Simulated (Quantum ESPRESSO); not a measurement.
# TiO2 (invented, CdI2 type): band edges, effective masses and transport, part 2 of 7

How do electrons and holes move in TiO2 (invented, CdI2 type)? Find the band edges, their curvature and the transport coefficients against doping.

Quantum ESPRESSO 7.5; DFT PBE, scalar-relativistic, plane waves, GBRV ultrasoft pseudopotentials.

So far, gap on the ground-state mesh (eV): step 2 (a first look on a coarse mesh) 2.00.

### Step 3. Relaxation

Gaps and masses hang on the geometry, which is therefore relaxed at this level first.

Input file relax.in:

```
&CONTROL
  calculation   = 'vc-relax'
  prefix        = 'x'
  outdir        = './tmp'
  pseudo_dir    = './pseudo'
  tprnfor       = .true.
  tstress       = .true.
  forc_conv_thr = 2.0d-05
  etot_conv_thr = 1.0d-07
  nstep         = 40
/
&SYSTEM
  ibrav       = 0
  nat         = 3
  ntyp        = 2
  ecutwfc     = 45.0
  ecutrho     = 270.0
  occupations = 'fixed'
  nbnd        = 14
/
&ELECTRONS
  conv_thr         = 1.0d-11
  mixing_beta      = 0.7
  electron_maxstep = 100
/
&IONS
/
&CELL
  press_conv_thr = 0.1
/
ATOMIC_SPECIES
 Ti     47.8670  Ti.upf
 O      15.9990  O.upf
CELL_PARAMETERS angstrom
     2.835497870    0.000000000    0.000000000
    -1.417748935    2.455613188    0.000000000
     0.000000000    0.000000000    5.215170000
ATOMIC_POSITIONS crystal
 Ti     0.000000000   0.000000000   0.000000000
 O      0.333333333   0.666666667   0.221965000
 O      0.666666667   0.333333333   0.778035000
K_POINTS automatic
 9 9 6 0 0 0
```

Command:

```bash
$ OMP_NUM_THREADS=1 mpirun -n 4 pw.x -nk 4 -in relax.in > relax.out
```

Output:

```text
[banner, memory and clock lines left out]
Program PWSCF v.7.5

     Message from routine setup:
     using ibrav=0 with symmetry is DISCOURAGED, use correct ibrav instead

     G-vector sticks info

     bravais-lattice index     =            0
     lattice parameter (alat)  =       5.3583  a.u.
     unit-cell volume          =     245.0498 (a.u.)^3
     number of atoms/cell      =            3
     number of atomic types    =            2
     number of electrons       =        24.00
     number of Kohn-Sham states=           14
     kinetic-energy cutoff     =      45.0000  Ry
     charge density cutoff     =     270.0000  Ry
     scf convergence threshold =      1.0E-11
     mixing beta               =       0.7000
     number of iterations used =            8  plain     mixing
     energy convergence thresh.=      1.0E-07
     force convergence thresh. =      2.0E-05
     press convergence thresh. =      1.0E-01
     Exchange-correlation= SLA  PW   PBE  PBE
                           (   1   4   3   4   0   0   0)
     nstep                     =           40

     celldm(1)=   5.358314  celldm(2)=   0.000000  celldm(3)=   0.000000
     celldm(4)=   0.000000  celldm(5)=   0.000000  celldm(6)=   0.000000

     crystal axes: (cart. coord. in units of alat)
               a(1) = (   1.000000   0.000000   0.000000 )
               a(2) = (  -0.500000   0.866025   0.000000 )
               a(3) = (   0.000000   0.000000   1.839243 )

     reciprocal axes: (cart. coord. in units 2 pi/alat)
               b(1) = (  1.000000  0.577350 -0.000000 )
               b(2) = (  0.000000  1.154701  0.000000 )
               b(3) = (  0.000000 -0.000000  0.543702 )

     PseudoPot. # 1 for Ti read from file:
     ./pseudo/Ti.upf
     Pseudo is Ultrasoft + core correction, Zval = 12.0
     Using radial grid of  851 points,  6 beta functions with:
                l(1) =   0
                l(2) =   0
                l(3) =   1
                l(4) =   1
                l(5) =   2
                l(6) =   2
     Q(r) pseudized with  6 coefficients,  rinner =    1.000   1.000   1.000
                                                       1.000   1.000

     PseudoPot. # 2 for O  read from file:
     ./pseudo/O.upf
     Pseudo is Ultrasoft + core correction, Zval =  6.0
     Using radial grid of  737 points,  5 beta functions with:
                l(1) =   0
                l(2) =   0
                l(3) =   1
                l(4) =   1
                l(5) =   2
     Q(r) pseudized with  8 coefficients,  rinner =    0.900   0.900   0.900
                                                       0.900   0.900

     atomic species   valence    mass     pseudopotential
     Ti               12.00    47.86700     Ti( 1.00)
     O                 6.00    15.99900     O ( 1.00)

     12 Sym. Ops., with inversion, found

   Cartesian axes

     site n.     atom                  positions (alat units)
         1        Ti     tau(   1) = (   0.0000000   0.0000000   0.0000000  )
         2        O      tau(   2) = (  -0.0000000   0.5773503   0.4082476  )
         3        O      tau(   3) = (   0.5000000   0.2886751   1.4309955  )

     number of k points=    62
                       cart. coord. in units 2pi/alat
        k(    1) = (   0.0000000   0.0000000   0.0000000), wk =   0.0041152
        k(    2) = (   0.0000000   0.0000000   0.0906170), wk =   0.0082305
        k(    3) = (   0.0000000   0.0000000   0.1812340), wk =   0.0082305
        k(    4) = (   0.0000000   0.0000000  -0.2718510), wk =   0.0041152
        k(    5) = (   0.0000000   0.1283001   0.0000000), wk =   0.0246914
        k(    6) = (   0.0000000   0.1283001   0.0906170), wk =   0.0246914
        k(    7) = (   0.0000000   0.1283001   0.1812340), wk =   0.0246914
        k(    8) = (   0.0000000   0.1283001  -0.2718510), wk =   0.0246914
        k(    9) = (   0.0000000   0.2566001   0.0000000), wk =   0.0246914
        k(   10) = (   0.0000000   0.2566001   0.0906170), wk =   0.0246914
        k(   11) = (   0.0000000   0.2566001   0.1812340), wk =   0.0246914
        k(   12) = (   0.0000000   0.2566001  -0.2718510), wk =   0.0246914
        k(   13) = (   0.0000000   0.3849002   0.0000000), wk =   0.0246914
        k(   14) = (   0.0000000   0.3849002   0.0906170), wk =   0.0246914
        k(   15) = (   0.0000000   0.3849002   0.1812340), wk =   0.0246914
        k(   16) = (   0.0000000   0.3849002  -0.2718510), wk =   0.0246914
[...]
Dense  grid:    18369 G-vectors     FFT dimensions: (  30,  30,  54)

     Smooth grid:     9955 G-vectors     FFT dimensions: (  24,  24,  45)

     Check: negative core charge=   -0.000005

     Initial potential from superposition of free atoms

     starting charge      23.0000, renormalised to      24.0000

     negative rho (up, down):  1.189E-03 0.000E+00
     Starting wfcs are   18 randomized atomic wfcs

     per-process dynamical memory:    27.8 Mb

     Self-consistent Calculation

     iteration #  1     ecut=    45.00 Ry     beta= 0.70
     Davidson diagonalization with overlap
     ethr =  1.00E-02,  avg # of iterations =  2.0

     negative rho (up, down):  1.291E-03 0.000E+00

     total energy              =    -183.93971101 Ry
     estimated scf accuracy    <       0.37663890 Ry

     iteration #  2     ecut=    45.00 Ry     beta= 0.70
     Davidson diagonalization with overlap
     ethr =  1.57E-03,  avg # of iterations =  5.6

     negative rho (up, down):  1.050E-03 0.000E+00

     total energy              =    -182.84333183 Ry
     estimated scf accuracy    <      10.88141968 Ry

     iteration #  3     ecut=    45.00 Ry     beta= 0.70
     Davidson diagonalization with overlap
     ethr =  1.57E-03,  avg # of iterations =  5.1

     negative rho (up, down):  1.042E-03 0.000E+00

     total energy              =    -184.15668718 Ry
     estimated scf accuracy    <       0.12105673 Ry

     iteration #  4     ecut=    45.00 Ry     beta= 0.70
     Davidson diagonalization with overlap
     ethr =  5.04E-04,  avg # of iterations =  1.0

     negative rho (up, down):  1.055E-03 0.000E+00

     total energy              =    -184.14969643 Ry
     estimated scf accuracy    <       0.05560224 Ry

     iteration #  5     ecut=    45.00 Ry     beta= 0.70
     Davidson diagonalization with overlap
     ethr =  2.32E-04,  avg # of iterations =  2.0

     negative rho (up, down):  1.074E-03 0.000E+00

     total energy              =    -184.15295302 Ry
     estimated scf accuracy    <       0.00731602 Ry

     iteration #  6     ecut=    45.00 Ry     beta= 0.70
     Davidson diagonalization with overlap
[...]
Smooth grid:    11721 G-vectors     FFT dimensions: (  25,  25,  45)

     Check: negative core charge=   -0.000005

     Initial potential from superposition of free atoms

     starting charge      23.0000, renormalised to      24.0000

[...]
Starting wfcs are   18 randomized atomic wfcs

     per-process dynamical memory:    40.1 Mb

     Self-consistent Calculation

[...]
total energy              =    -184.20122636 Ry
[...]
iteration # 13     ecut=    45.00 Ry     beta= 0.70
     Davidson diagonalization with overlap
     ethr =  2.91E-12,  avg # of iterations =  4.0

[...]
total energy              =    -184.20122636 Ry
     estimated scf accuracy    <          3.2E-10 Ry

     iteration # 14     ecut=    45.00 Ry     beta= 0.70
     Davidson diagonalization with overlap
     ethr =  1.35E-12,  avg # of iterations =  1.1

[...]
total energy              =    -184.20122636 Ry
     estimated scf accuracy    <          1.6E-10 Ry

     iteration # 15     ecut=    45.00 Ry     beta= 0.70
     Davidson diagonalization with overlap
     ethr =  6.83E-13,  avg # of iterations =  2.8

     negative rho (up, down):  1.184E-03 0.000E+00

     total energy              =    -184.20122636 Ry
     estimated scf accuracy    <          6.2E-12 Ry

     iteration # 16     ecut=    45.00 Ry     beta= 0.70
     Davidson diagonalization with overlap
     ethr =  1.00E-13,  avg # of iterations =  4.0

     negative rho (up, down):  1.184E-03 0.000E+00

     total energy              =    -184.20122636 Ry
     estimated scf accuracy    <          3.3E-12 Ry

     iteration # 17     ecut=    45.00 Ry     beta= 0.70
     Davidson diagonalization with overlap
     ethr =  1.00E-13,  avg # of iterations =  1.0

     negative rho (up, down):  1.184E-03 0.000E+00

     total energy              =    -184.20122636 Ry
     estimated scf accuracy    <          1.6E-12 Ry

     iteration # 18     ecut=    45.00 Ry     beta= 0.70
     Davidson diagonalization with overlap
     ethr =  1.00E-13,  avg # of iterations =  1.0

     negative rho (up, down):  1.184E-03 0.000E+00

     total energy              =    -184.20122636 Ry
     estimated scf accuracy    <          2.6E-13 Ry

     iteration # 19     ecut=    45.00 Ry     beta= 0.70
     Davidson diagonalization with overlap
     ethr =  1.00E-13,  avg # of iterations =  1.0

     negative rho (up, down):  1.184E-03 0.000E+00

     total energy              =    -184.20122636 Ry
     estimated scf accuracy    <          1.2E-13 Ry

     iteration # 20     ecut=    45.00 Ry     beta= 0.70
     Davidson diagonalization with overlap
     ethr =  1.00E-13,  avg # of iterations =  1.0

     negative rho (up, down):  1.184E-03 0.000E+00

     End of self-consistent calculation

[...]
k =-0.0000-0.0000 0.0860 (  1456 PWs)   bands (ev):

[...]
k =-0.0000-0.0000 0.1720 (  1420 PWs)   bands (ev):

[...]
k =-0.0000 0.1216 0.0860 (  1456 PWs)   bands (ev):

[...]
k =-0.0000 0.1216 0.1720 (  1452 PWs)   bands (ev):

[...]
k =-0.0000 0.2433 0.0860 (  1460 PWs)   bands (ev):

[...]
k =-0.0000 0.2433 0.1720 (  1456 PWs)   bands (ev):

[...]
k =-0.0000 0.3649 0.0860 (  1461 PWs)   bands (ev):

[...]
k =-0.0000 0.3649 0.1720 (  1461 PWs)   bands (ev):

[...]
k =-0.0000 0.4866 0.0860 (  1457 PWs)   bands (ev):

[...]
k =-0.0000 0.4866 0.1720 (  1464 PWs)   bands (ev):

[...]
k = 0.1053 0.5474-0.0000 (  1478 PWs)   bands (ev):

[...]
k = 0.1053 0.5474 0.0860 (  1473 PWs)   bands (ev):

[...]
k = 0.1053 0.5474 0.1720 (  1472 PWs)   bands (ev):

[...]
k = 0.1053 0.5474-0.2579 (  1466 PWs)   bands (ev):

[...]
k = 0.2107 0.3649-0.0000 (  1460 PWs)   bands (ev):

[...]
k = 0.2107 0.3649 0.0860 (  1473 PWs)   bands (ev):

[...]
k = 0.2107 0.3649 0.1720 (  1467 PWs)   bands (ev):

[...]
k = 0.2107 0.3649-0.2579 (  1486 PWs)   bands (ev):

[...]
k = 0.2107 0.4866-0.0000 (  1471 PWs)   bands (ev):

[...]
k = 0.2107 0.4866 0.0860 (  1473 PWs)   bands (ev):

[...]
k = 0.2107 0.4866 0.1720 (  1478 PWs)   bands (ev):

[...]
k = 0.2107 0.4866-0.2579 (  1482 PWs)   bands (ev):

[...]
k = 0.3160 0.5474-0.0000 (  1476 PWs)   bands (ev):

[...]
k = 0.3160 0.5474 0.0860 (  1473 PWs)   bands (ev):

[...]
k = 0.3160 0.5474 0.1720 (  1482 PWs)   bands (ev):

[...]
k = 0.3160 0.5474-0.2579 (  1506 PWs)   bands (ev):

[...]
k =-0.0000 0.4866-0.0860 (  1457 PWs)   bands (ev):

   -52.2632 -28.8850 -28.4785 -28.4327 -12.4683 -11.7840  -0.3770   1.2204
[...]
k =-0.0000 0.4866-0.1720 (  1464 PWs)   bands (ev):

   -52.2632 -28.8850 -28.4785 -28.4327 -12.4705 -11.7812  -0.3958   1.2157
[...]
k =-0.1053 0.3041-0.0860 (  1463 PWs)   bands (ev):

   -52.2868 -28.6789 -28.5244 -28.4166 -12.5337 -11.9936   0.3352   0.8164
[...]
k =-0.1053 0.3041-0.1720 (  1461 PWs)   bands (ev):

   -52.2868 -28.6789 -28.5244 -28.4166 -12.5278 -12.0001   0.2871   0.8068
     1.1775   2.0568   2.6095   3.9196   7.2875   7.5901

          k =-0.1053 0.4257-0.0860 (  1464 PWs)   bands (ev):

   -52.2669 -28.8220 -28.4894 -28.4601 -12.3715 -11.9280  -0.0204   0.8461
     1.5167   2.2325   2.4806   3.5268   7.1692   7.7548

          k =-0.1053 0.4257-0.1720 (  1469 PWs)   bands (ev):

   -52.2669 -28.8220 -28.4894 -28.4601 -12.3724 -11.9267  -0.0433   0.8251
     1.5022   2.3046   2.4835   3.5480   7.1644   7.7548

          k =-0.2107 0.4866-0.0860 (  1473 PWs)   bands (ev):

   -52.2563 -28.8061 -28.5823 -28.4673 -12.2179 -11.9552   0.2062   0.6277
     1.6104   2.2507   2.4722   3.2295   7.0278   7.8357

          k =-0.2107 0.4866-0.1720 (  1478 PWs)   bands (ev):

   -52.2563 -28.8061 -28.5823 -28.4673 -12.2195 -11.9535   0.1909   0.6101
     1.6216   2.2446   2.5054   3.2429   7.0376   7.8401

     highest occupied, lowest unoccupied level (ev):     4.0186    6.6995

!    total energy              =    -184.20122636 Ry
     estimated scf accuracy    <          1.4E-14 Ry

     The total energy is the sum of the following terms:
     one-electron contribution =    -149.86590664 Ry
     hartree contribution      =      82.75971339 Ry
     xc contribution           =     -32.59553022 Ry
     ewald contribution        =     -84.49950289 Ry

     convergence has been achieved in  20 iterations

     negative rho (up, down):  1.184E-03 0.000E+00

     Forces acting on atoms (cartesian axes, Ry/au):

     atom    1 type  1   force =     0.00000000   -0.00000000   -0.00000000
     atom    2 type  2   force =    -0.00000000    0.00000000   -0.00011896
     atom    3 type  2   force =     0.00000000   -0.00000000    0.00011896

     Total force =     0.000168     Total SCF correction =     0.000000

     Computing stress (Cartesian axis) and pressure

     negative rho (up, down):  1.184E-03 0.000E+00
          total   stress  (Ry/bohr**3)                   (kbar)     P=       -0.66
  -0.00000469   0.00000000   0.00000000           -0.69        0.00        0.00
   0.00000000  -0.00000469   0.00000000            0.00       -0.69        0.00
   0.00000000   0.00000000  -0.00000407            0.00        0.00       -0.60

     XML data file, charge density, pseudopotentials, collected wavefunctions
```

Wall time 1.8 min (4 MPI ranks of Arm Neoverse V2, shared host); peak memory 0.08 GiB; 7.3 min of CPU time.

The steps of the relaxation:

```
step  energy less that of the first step (eV)  largest force (eV/Å)  volume (Å³)
   1                                   0.0000                2.6125        36.31
   2                                  -0.4739                1.0869        36.25
   3                                  -0.6206                0.2813        37.03
   4                                  -0.6253                0.0898        37.12
   5                                  -0.6259                0.0632        37.21
   6                                  -0.6265                0.0441        37.32
   7                                  -0.6274                0.0275        37.46
   8                                  -0.6285                0.0118        37.65
   9                                  -0.6301                0.0039        37.92
  10                                  -0.6320                0.0198        38.31
  11                                  -0.6344                0.0355        38.88
  12                                  -0.6369                0.0492        39.71
  13                                  -0.6391                0.0573        40.94
  14                                  -0.6401                0.0389        41.95
  15                                  -0.6404                0.0117        42.45
  16                                  -0.6404                0.0027        42.59
  17                                  -0.6404                0.0000        42.59
  18                                  -0.6404                0.0000        42.58
  19                                  -0.6425                0.0031        42.58
```

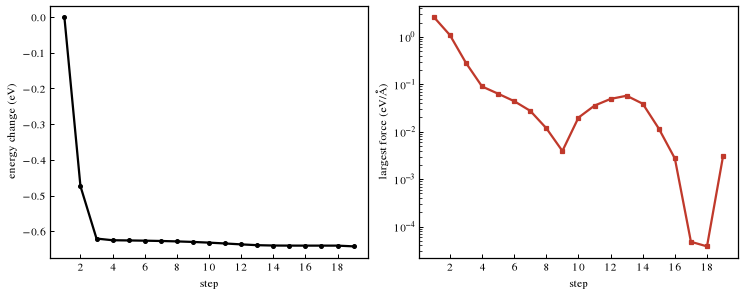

Energy and largest force along the relaxation.

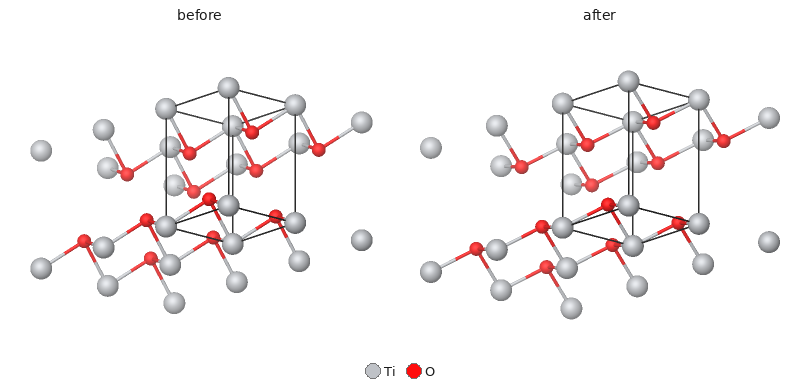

The structure before and after the relaxation, drawn at the same scale. Bonds to atoms that aren't drawn are left out.

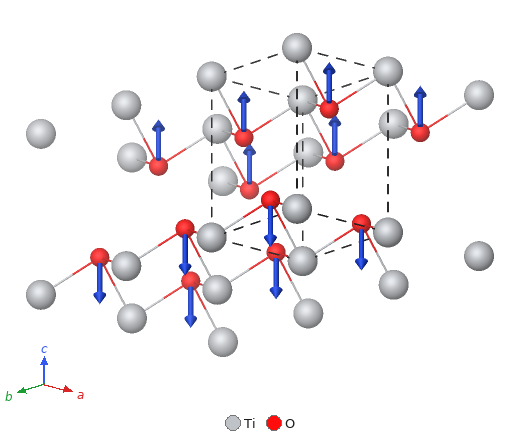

Displacements in the relaxation, exaggerated, measured against the changing cell; the longest in the cell stands for 0.25 Å. Bonds to atoms that aren't drawn are left out. 2×3×1 cells are drawn. Some periodic images of atoms are drawn too.

| conventional cell, symmetrised | before | after | change |
| --- | --- | --- | --- |
| a (Å) | 2.835 | 2.991 | +5.5 % |
| b (Å) | 2.835 | 2.991 | +5.5 % |
| c (Å) | 5.215 | 5.497 | +5.4 % |
| volume (Å³/atom) | 12.10 | 14.19 | +17.3 % |

The atoms that moved most (Å, as changes of fractional coordinates times the final cell):

| atom | dx | dy | dz | length |
| --- | --- | --- | --- | --- |
| O2 | 0.000 | 0.000 | -0.254 | 0.254 |
| O3 | 0.000 | 0.000 | 0.254 | 0.254 |

The relaxed structure:

```xyz
3
Lattice="2.9907 0.0000 0.0000 -1.4954 2.5901 0.0000 0.0000 0.0000 5.4967" Properties=species:S:1:pos:R:3 pbc="T T T"
Ti    0.0000    0.0000    0.0000
O     0.0000    1.7267    0.9659
O     1.4954    0.8634    4.5308
```

Numbers from this step:

```yaml
free_energy: -2506.1854 eV
energy_per_atom: -835.3951 eV
volume_per_atom: 14.19 Å³
pressure: -0.06600 GPa
gap_on_the_ground_state_mesh: 2.681 eV
```

The relaxation ends with a largest force of 0.0031 eV/Å.

[end of part 2 of 7]

[Launcher and loader lines and one remark on files are left out of these logs.]

[Logs are printed without paths, hosts, clocks, repeated set-up lines and the standing remarks that a program may print on its own settings, such as how far it seeks lower states.]

[Hosts, paths, dates, database ids (printed as entryN), source tags and the programs' standing remarks are cut or masked in the printed files.]
